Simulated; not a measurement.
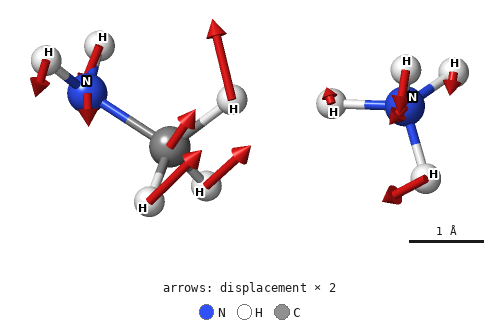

A relaxation of CH9N2 (charge +1). The starting structure is drawn; red arrows show the displacements, 2 times their true length. The two geometries are superimposed by the best rigid fit.

Style: ball-and-stick. Shown at a tilt.

Method: RKS PBE0-D4/def2-TZVP.

Input file:
```yaml
crystal:
  periodic: [false, false, false]
  atoms:
    - {symbol: N, position_ang: [0.534159, 0.267484, -2.221037]}
    - {symbol: H, position_ang: [1.563424, 0.157224, -2.269605]}
    - {symbol: H, position_ang: [0.082693, -0.471295, -2.790591]}
    - {symbol: H, position_ang: [0.270951, 1.197427, -2.595099]}
    - {symbol: H, position_ang: [0.206424, 0.184298, -1.193132]}
    - {symbol: C, position_ang: [0.087333, -0.239985, 1.283449]}
    - {symbol: N, position_ang: [-0.932777, -0.202729, 2.258995]}
    - {symbol: H, position_ang: [-0.242095, 0.073571, 0.201684]}
    - {symbol: H, position_ang: [0.507517, -1.259872, 1.172180]}
    - {symbol: H, position_ang: [0.917161, 0.450408, 1.536393]}
    - {symbol: H, position_ang: [-1.689134, -0.880692, 2.138937]}
    - {symbol: H, position_ang: [-1.305755, 0.724161, 2.478025]}
basis:
  gaussian: {orbitals: def2-TZVP}
total_charge: 1
hamiltonian: {xc: pbe0, dispersion: d4}
relax: {f_tol: 0.005, max_steps: 200}
```

Run as
```bash
dft run in.yaml --threads 4 --pin off --events-out ev --progress --plain --max-ram 9574MiB
```

### Which element moves most?

Hydrogen: up to 0.57 Å, against 0.33 Å for carbon.

### What happened in the run?

H8 moves most after the best rigid fit: 0.57 Å. Largest moves by element: H 0.57 Å, C 0.33 Å, N 0.23 Å. Among the contacts that change: C6–H8 1.173 → 1.125 Å, N1–H5 1.082 → 1.040 Å, C6–N7 1.412 → 1.428 Å, N1–H2 1.036 → 1.022 Å. Among the angles between lasting bonds that change: H8–C6–H9 105.1° → 108.0°, C6–N7–H11 115.8° → 113.2°, N7–C6–H9 111.6° → 109.5°. Over 22 accepted moves (24 points after the start) the energy falls by 0.100 eV. Largest force component: 0.85 eV/Å at the start, 0.0028 eV/Å at the end. The line search rejected the trial steps at points 5, 8 of the run, counted from 0. The forces were under the threshold at step 13 (counted from 0), but the run went on from there. Cost: 27 s on 4 threads of Arm Neoverse V2, with other jobs on the host.
